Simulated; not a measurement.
# Simulated STM of Cu(100)-(3x1)-S, hollow site, part 2 of 3

Wanted: filled- and empty-state images of Cu(100)-(3x1)-S, hollow site.

Plane-wave DFT, PBE-D3(BJ), built-in PAW (the session's first sound run).

So far, work function, upper face (eV): step 2 (relaxation) 4.89.

### 3. Images and spectra

This step: plane-wave DFT, PBE-D3(BJ), built-in PAW; Tersoff-Hamann images.

In the Tersoff-Hamann model the current follows the density of the states between the Fermi level and the bias, at the tip's place. That density is a faint tail, so the mesh is dense, empty bands are added and converged tightly, and narrow windows give the spectrum.

File input.yaml:

```yaml
crystal:
  lattice:
    - [7.6579664403, 0.0, 0.0]
    - [0.0, 2.5526554801, 0.0]
    - [0.0, 0.0, 24.0223428384]
  atoms:
    - { symbol: Cu, position: [0.1666666667, 0.5, 0.3538372613] }
    - { symbol: Cu, position: [0.5000000017, 0.5, 0.3538372613] }
    - { symbol: Cu, position: [0.8333333317, 0.5, 0.3538372613] }
    - { symbol: Cu, position: [1.7e-09, 0.0, 0.4289756444] }
    - { symbol: Cu, position: [0.3333333317, 0.0, 0.4289756444] }
    - { symbol: Cu, position: [0.6666666667, 0.0, 0.4289756444] }
    - { symbol: Cu, position: [0.1666666667, 0.5, 0.5023134864] }
    - { symbol: Cu, position: [0.4964895829, 0.5, 0.503209215] }
    - { symbol: Cu, position: [0.8368437505, 0.5, 0.503209215] }
    - { symbol: Cu, position: [-0.0088910465, 0.0, 0.5794286215] }
    - { symbol: Cu, position: [0.3422243798, 0.0, 0.5794286215] }
    - { symbol: Cu, position: [0.6666666667, 0.0, 0.5736992274] }
    - { symbol: S, position: [0.1666666667, 0.5, 0.6401273228] }
kpoints:
  mp_grid: { grid: [8, 24, 1] }
hamiltonian:
  xc: pbe
  dispersion: d3bj
scf:
  occupations: { method: fermi_dirac, width: 0.05 }
  convergence: { dr2_threshold: 1.0e-09 }
  n_extra_bands: 26
efield:
  axis: 3
  dipole_correction: true
  ramp_position: 0.97
  ramp_width: 0.06
output:
  band_densities:
    - { e_range: [-0.05, 0] }
    - { e_range: [-0.4, 0] }
    - { e_range: [-1.2, 0] }
    - { e_range: [0, 0.05] }
    - { e_range: [0, 0.4] }
    - { e_range: [0, 1.2] }
    - { e_range: [-2.0, -1.8] }
    - { e_range: [-1.8, -1.6] }
    - { e_range: [-1.6, -1.4] }
    - { e_range: [-1.4, -1.2] }
    - { e_range: [-1.2, -1.0] }
    - { e_range: [-1.0, -0.8] }
    - { e_range: [-0.8, -0.6] }
    - { e_range: [-0.6, -0.4] }
    - { e_range: [-0.4, -0.2] }
    - { e_range: [-0.2, 0.0] }
    - { e_range: [0.0, 0.2] }
    - { e_range: [0.2, 0.4] }
    - { e_range: [0.4, 0.6] }
    - { e_range: [0.6, 0.8] }
    - { e_range: [0.8, 1.0] }
    - { e_range: [1.0, 1.2] }
    - { e_range: [1.2, 1.4] }
    - { e_range: [1.4, 1.6] }
    - { e_range: [1.6, 1.8] }
    - { e_range: [1.8, 2.0] }
  band_residual_tolerance: 0.0001
  dos: { projected: true, e_range: [-5, 4] }
  write_potential: true
  write_density: true
  volumetric_format: npy
```

Started as:

```bash
$ dft run input.yaml --threads 8 --pin off --max-ram 12288MiB --backend cpu --events-out ev --progress --plain --runs-dir out
```

Numbers of over 12 decimals in the logs are rounded to 6 here.

Log:

```text
[...]
Crystal: 13 atoms, lattice volume = 469.592 Å³
Basis set: ecut = 420 eV, 9233 PW (Γ)
Bands: 143, of which v1, the nominal top of the filled ones, is band 117 counted from 1 (116 counted from 0)
Symmetry: 4 space group operations
[...]
k-points: 65 of 192
[...]
SCF iter   1: F=—  HF=-80406.774096 eV  |F-HF|=—  |Δ(HF+E_count)|=         —  Δρ=2.43e-3  dr2=8.65e-2  ethr=1.77e-3  p=-0.022 e·Å  D=-8.62e-3 V/Å  ΔV_dip=0.21 eV  dr2_dipole=3.00e-3  V_vac-E_F(+/−)=4.68/4.48 eV  ⟨swp⟩=7.8  Hψ=40981  notcnv=0  defer=705
[...]
SCF iter  14: F=-80406.783268 eV  HF=-80406.783268 eV  |F-HF|=2.90e-9  |Δ(HF+E_count)|=  7.42e-10  Δρ=2.22e-7  dr2=2.85e-10  ethr=1.00e-12  p=-0.041 e·Å  D=-1.56e-2 V/Å  ΔV_dip=0.38 eV  dr2_dipole=5.14e-12  V_vac-E_F(+/−)=4.94/4.57 eV  ⟨swp⟩=20.6  Hψ=45295  notcnv=0
SCF 1 converged in 14 iterations: F = -80406.783268 eV  dr2 = 2.85e-10
[...]
SCF converged after 14 iterations
Free energy (F): -80406.783268 eV
[...]
Internal energy: -80406.748923 eV  (E = F + TS)
E sigma→0 (E₀):  -80406.766096 eV
Entropy (-TS):   -0.034346 eV (-2.642 meV/atom)
Fermi energy:    2.254503 eV
Dipole field:    D = -0.015634 V/Å  (p = -0.040572 e·Å, saw-weighted, corrected)
Work function:   Φ+ = 4.9423 eV   Φ− = 4.5667 eV
[...]
--- Band table (eV; the first three rows and the last of 65) ---
  k-point 0: bands = [... 113 lower, 0.7571, 0.8144, 0.8159, 0.8251, 1.0835, 1.8180, 2.2425, 3.0878, ... 22 higher]
  k-point 1: bands = [... 113 lower, 0.7643, 0.7916, 0.8059, 0.8402, 1.1619, 1.8925, 2.3090, 3.1673, ... 22 higher]
  k-point 2: bands = [... 113 lower, 0.7573, 0.7751, 0.8198, 0.9208, 1.3508, 2.0913, 2.4931, 3.3831, ... 22 higher]
  k-point 64: bands = [... 113 lower, 2.4474, 2.5532, 2.5867, 3.2434, 3.2582, 3.6210, 4.6088, 4.8973, ... 22 higher]
--- Band densities, each state counted as filled ---
  window                                       electrons  max residual (eV)  cut levels
  e_range: [-0.05, 0]                           0.218750             3.6e-6           0
  e_range: [-0.4, 0]                            1.802083             3.6e-6           0
  e_range: [-1.2, 0]                            6.427083             3.6e-6           0
  e_range: [0, 0.05]                            0.187500             3.6e-6           0
  e_range: [0, 0.4]                             1.510417             1.5e-5           0
  e_range: [0, 1.2]                             4.479167             2.7e-5           0
  e_range: [-2, -1.8]                          10.135417             1.5e-6           0
  e_range: [-1.8, -1.6]                        10.958333             1.7e-6           0
  e_range: [-1.6, -1.4]                         9.000000             1.9e-6           0
  e_range: [-1.4, -1.2]                         2.062500             1.5e-6           0
  e_range: [-1.2, -1]                           1.500000             1.4e-6           0
  e_range: [-1, -0.8]                           1.239583             1.9e-6           0
  e_range: [-0.8, -0.6]                         0.895833             1.7e-6           0
  e_range: [-0.6, -0.4]                         0.989583             2.1e-6           0
  e_range: [-0.4, -0.2]                         1.041667             2.4e-6           0
  e_range: [-0.2, 0]                            0.760417             3.6e-6           0
  e_range: [0, 0.2]                             0.791667             1.5e-5           0
  e_range: [0.2, 0.4]                           0.718750             1.5e-5           0
  e_range: [0.4, 0.6]                           0.916667             2.3e-5           0
  e_range: [0.6, 0.8]                           0.604167             2.7e-5           0
  e_range: [0.8, 1]                             0.781250             2.1e-5           0
  e_range: [1, 1.2]                             0.666667             1.9e-5           0
  e_range: [1.2, 1.4]                           0.947917             2.1e-5           0
  e_range: [1.4, 1.6]                           0.656250             2.0e-5           0
  e_range: [1.6, 1.8]                           0.864583             1.8e-5           0
  e_range: [1.8, 2]                             0.687500             2.7e-5           0
```

It took 2.1 min on 8 threads of Arm Neoverse V2, shared host; peak memory 5.7 GiB.

Numbers from this step:

```yaml
energy_at_zero_smearing: -80406.7661 eV
work_function_upper_face: 4.942 eV
work_function_lower_face: 4.567 eV
dipole_along_the_normal: -0.04057 e·Å
decay_constant_at_minus_0p05_v: 1.287 Å⁻¹
decay_constant_at_minus_0p4_v: 1.307 Å⁻¹
decay_constant_at_minus_1p2_v: 1.352 Å⁻¹
decay_constant_at_plus_0p05_v: 1.234 Å⁻¹
decay_constant_at_plus_0p4_v: 1.261 Å⁻¹
decay_constant_at_plus_1p2_v: 1.185 Å⁻¹
step_between_the_vacuum_levels: 0.3756 eV
```

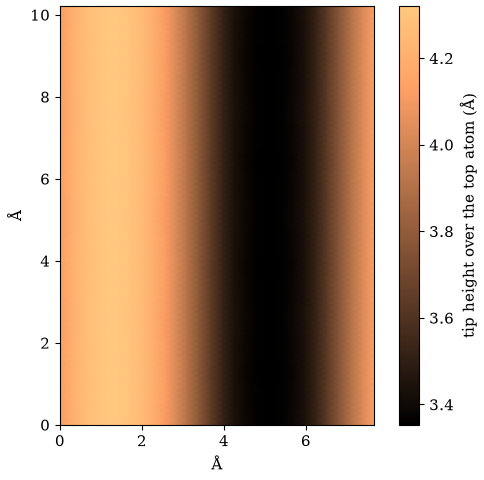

Tip height over the top atom over a1 and a2. Constant current at the density 1.454e-07 e/Å^3, sample bias +0.05 V. The cell is repeated, with its origin at the lower left corner.

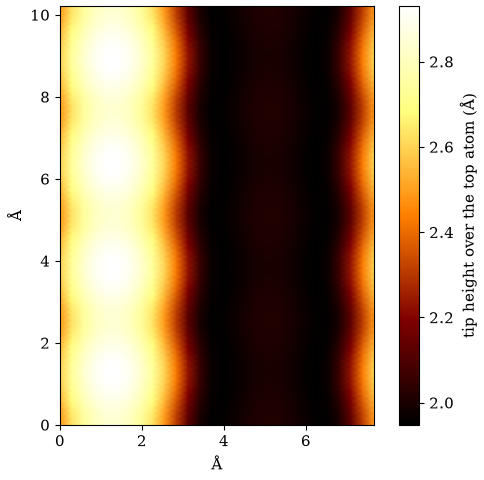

Tip height over the top atom over a1 and a2. Constant current at the density 3.764e-05 e/Å^3, sample bias +0.4 V. The cell is repeated, with its origin at the lower left corner.

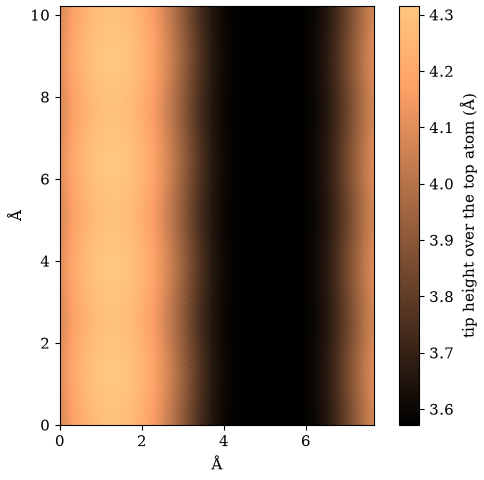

Tip height over the top atom over a1 and a2. Constant current at the density 8.691e-07 e/Å^3, sample bias +0.4 V. The cell is repeated, with its origin at the lower left corner.

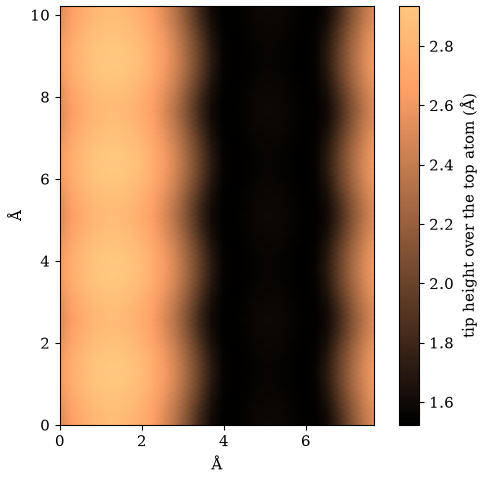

Tip height over the top atom over a1 and a2. Constant current at the density 1.376e-04 e/Å^3, sample bias -1.2 V. The cell is repeated, with its origin at the lower left corner.

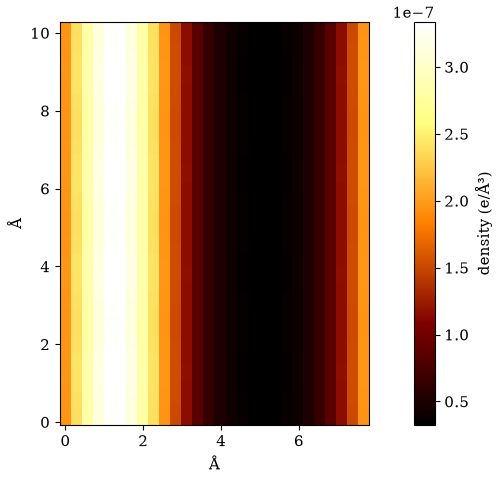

Density over a1 and a2. Constant height 4 Å over the top atom, sample bias +0.05 V. The cell is repeated, with its origin at the lower left corner.

Table of local density of states 4 A over the top atom by energy, zero at the Fermi level; values in e/(Å³ eV):

| energy (eV) | mean over the cell | over S (atom 13) | over Cu (atom 10) |
| --- | --- | --- | --- |
| -1.90 | 8.1e-7 | 2.2e-6 | 1.0e-6 |
| -1.70 | 8.9e-7 | 2.1e-6 | 1.1e-6 |
| -1.50 | 9.6e-7 | 2.3e-6 | 1.3e-6 |
| -1.30 | 9.1e-7 | 2.2e-6 | 1.2e-6 |
| -1.10 | 1.7e-6 | 4.5e-6 | 2.2e-6 |
| -0.90 | 2.1e-6 | 5.6e-6 | 2.9e-6 |
| -0.70 | 1.5e-6 | 3.9e-6 | 2.0e-6 |
| -0.50 | 1.8e-6 | 4.9e-6 | 2.2e-6 |
| -0.30 | 3.0e-6 | 7.8e-6 | 3.9e-6 |
| -0.10 | 1.6e-6 | 4.0e-6 | 2.0e-6 |
| -0.03 | 2.3e-6 | 4.6e-6 | 2.7e-6 |
| 0.03 | 2.9e-6 | 6.7e-6 | 3.9e-6 |
| 0.10 | 2.1e-6 | 5.0e-6 | 2.5e-6 |
| 0.30 | 2.2e-6 | 5.2e-6 | 2.7e-6 |
| 0.50 | 2.7e-6 | 6.1e-6 | 3.6e-6 |
| 0.70 | 2.1e-6 | 5.1e-6 | 2.6e-6 |
| 0.90 | 4.4e-6 | 9.9e-6 | 5.3e-6 |
| 1.10 | 4.8e-6 | 1.2e-5 | 6.0e-6 |
| 1.30 | 6.6e-6 | 1.5e-5 | 8.4e-6 |
| 1.50 | 3.8e-6 | 9.7e-6 | 4.6e-6 |
| 1.70 | 1.1e-5 | 1.1e-5 | 9.5e-6 |
| 1.90 | 1.4e-5 | 2.2e-5 | 1.5e-5 |

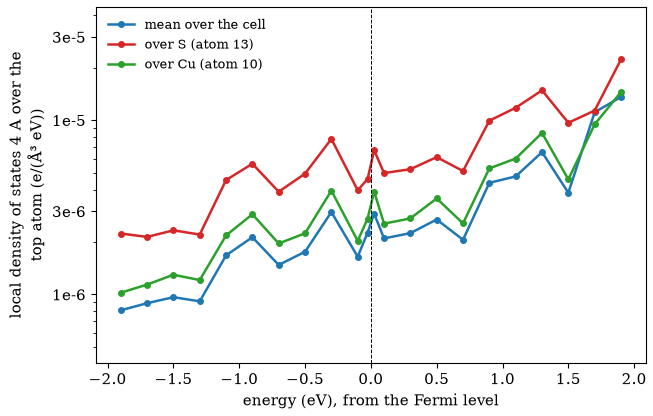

Local density of states 4 A over the top atom, plotted against energy.

States from 0 to 0.05 eV. Planar mean of the window's density against height over the top atom:

| height over the top atom (Å) | planar mean of the window's density (e/Å³) |
| --- | --- |
| 1.50 | 5.3e-5 |
| 1.75 | 3.1e-5 |
| 2.00 | 1.8e-5 |
| 2.25 | 1.0e-5 |
| 2.50 | 5.6e-6 |
| 2.75 | 3.1e-6 |
| 3.00 | 1.7e-6 |
| 3.25 | 9.2e-7 |
| 3.50 | 5.0e-7 |
| 3.75 | 2.7e-7 |
| 4.00 | 1.5e-7 |
| 4.25 | 7.8e-8 |
| 4.50 | 4.2e-8 |
| 4.75 | 2.3e-8 |
| 5.00 | 1.2e-8 |
| 5.25 | 6.6e-9 |
| 5.50 | 3.6e-9 |
| 5.75 | 1.9e-9 |
| 6.00 | 1.1e-9 |
| 6.25 | 5.7e-10 |
| 6.50 | 3.1e-10 |
| 6.75 | 1.7e-10 |
| 7.00 | 9.6e-11 |

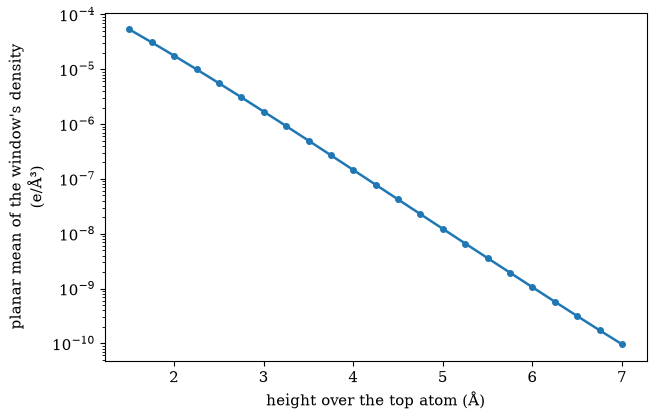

Planar mean of the window's density, plotted against height over the top atom.

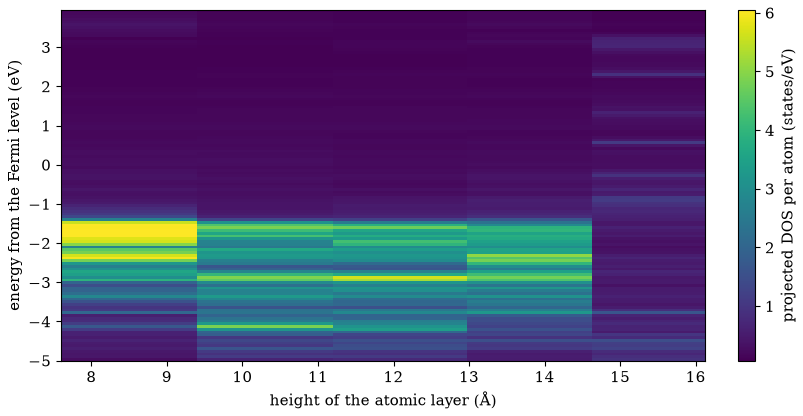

Projected DOS per atom over height of the atomic layer and energy from the Fermi level. Layers: Cu3 Cu3 Cu3 Cu3 S from below.

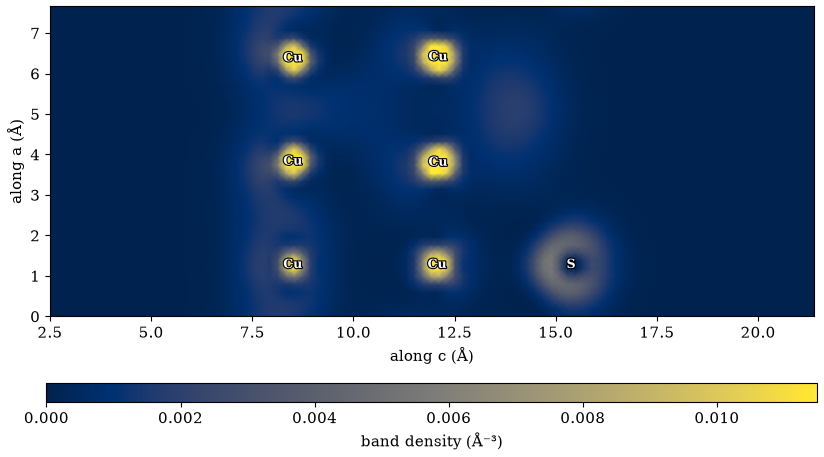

Band density in the ca plane at fractional y = 0.500, with atoms of Cu and S within 0.2 Å of it. The far vacuum is left out of the map.

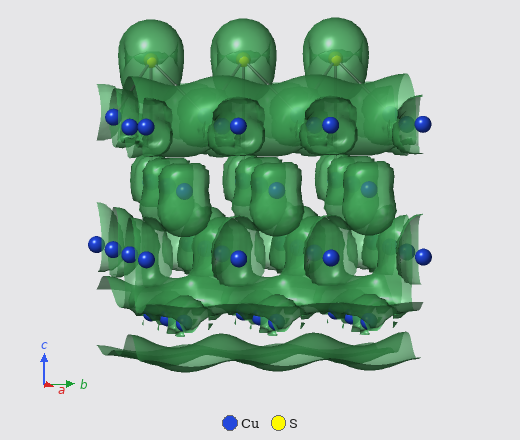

Surface of band density = 9.8e-4 Å⁻³, which holds about 70 % of the integral of its size. 1×3×1 cells are drawn. Bonds to atoms that aren't drawn are left out.

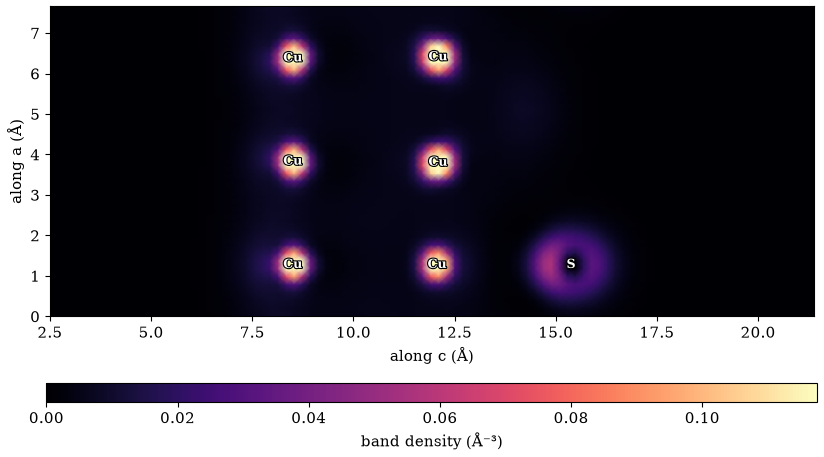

Band density in the ca plane at fractional y = 0.500, with atoms of Cu and S within 0.2 Å of it. The far vacuum is left out of the map.

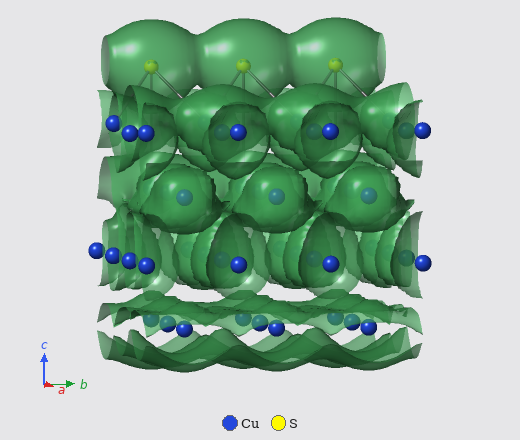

Surface of band density = 0.0064 Å⁻³, which holds about 70 % of the integral of its size. 1×3×1 cells are drawn. Bonds to atoms that aren't drawn are left out.

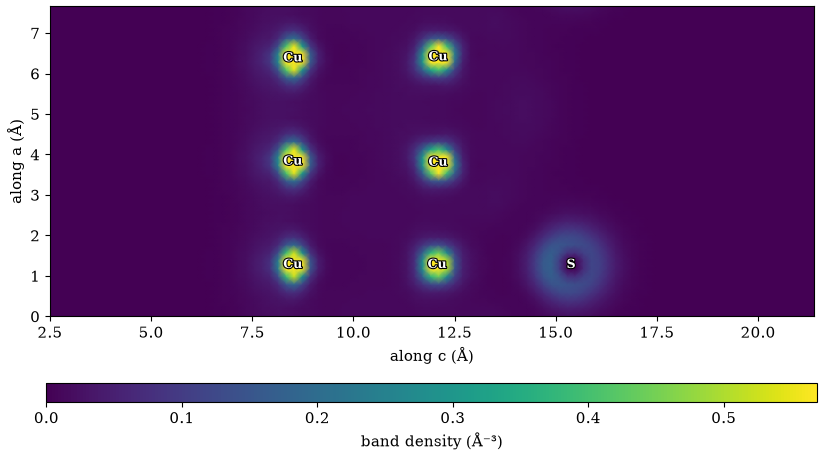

Band density in the ca plane at fractional y = 0.500, with atoms of Cu and S within 0.2 Å of it. The far vacuum is left out of the map.

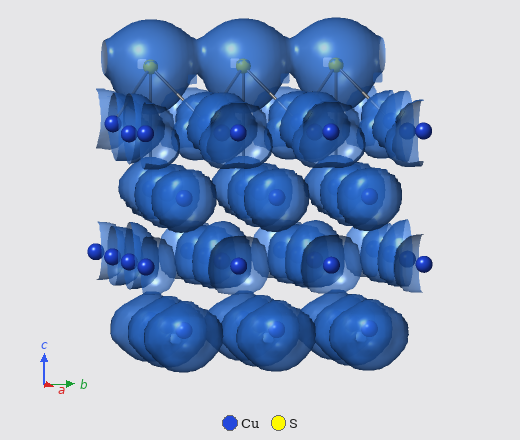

Surface of band density = 0.024 Å⁻³, which holds about 70 % of the integral of its size. 1×3×1 cells are drawn. Bonds to atoms that aren't drawn are left out.

By hand: a state at energy E under a flat barrier decays with κ = 0.512 √(barrier in eV) Å⁻¹. For the window at +0.05 V the mean barrier is 4.94 − (+0.03) = 4.92 eV, so κ = 1.14 Å⁻¹ for states at the zone centre; the fit gives 1.23 Å⁻¹. It is larger, as for states with momentum along the surface, which decay faster.

Over the biases and setpoints the corrugation runs from 0.62 to 1.4 Å.

(Part 2 of 3 ends here.)

[Logs are printed without paths, hosts, clocks, repeated set-up lines and the standing remarks that a program may print on its own settings, such as how far it seeks lower states.]

[Hosts, paths, dates, database ids (printed as entryN), source tags and the programs' standing remarks are cut or masked in the printed files.]
